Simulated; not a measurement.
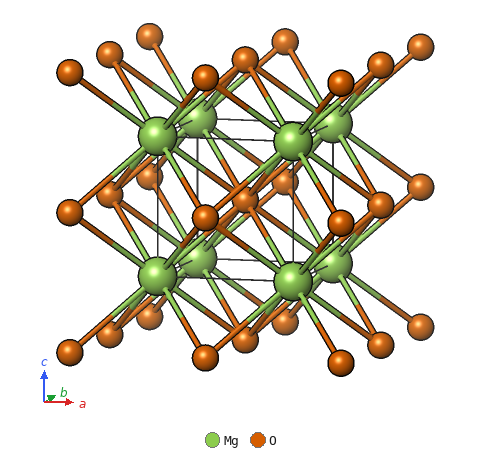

Shown here is a ball-and-stick view of the crystal, taken slightly off an axis. Atoms at the boundary of the conventional unit cell (the box) are drawn once for each face, edge or corner they touch. Every bond is drawn to its end, so some atoms lie outside the box.

MgO, space group Pm-3m (No. 221), a = 2.73 Å, b = 2.73 Å, c = 2.73 Å, α = 90.00°, β = 90.00°, γ = 90.00°.

Results below were computed with DFT PBE, scalar-relativistic, plane waves, PAW; the settings were a cutoff energy of 420 eV, k-grid 10×10×10, Gaussian smearing of 0.02 eV, no spin polarisation.

Predict the gap.

Answer. A semiconductor at this level, with a gap of 1.61 eV on the k-mesh (the true edges may lie between mesh points, so the gap can be somewhat smaller).

Which way would the volume go on relaxing?

Answer. The computed pressure is -9.5 GPa (stretched: it would shrink).

The cell started as a structure type filled with these elements by a generator (whether the compound takes this form wasn't checked). Earlier steps of the study may have refined or changed the cell and positions. A calculation with the program used it as input.

At this level of theory the cell isn't at rest (stretched, at -10 GPa), so its distances can differ from those at equilibrium, the more so the softer the solid.

Time and hardware: the PBE single point behind this (2 atoms in its input) took 1.6 s of wall time on one thread of AMD EPYC 7R43 (Zen 3), with a peak memory of 0.32 GiB. Command: `dft run input.yaml --threads 1 --pin off --max-ram 2560MiB --backend cpu --events-out ev --progress --plain --runs-dir out`. The host was shared, and the program was a development build.
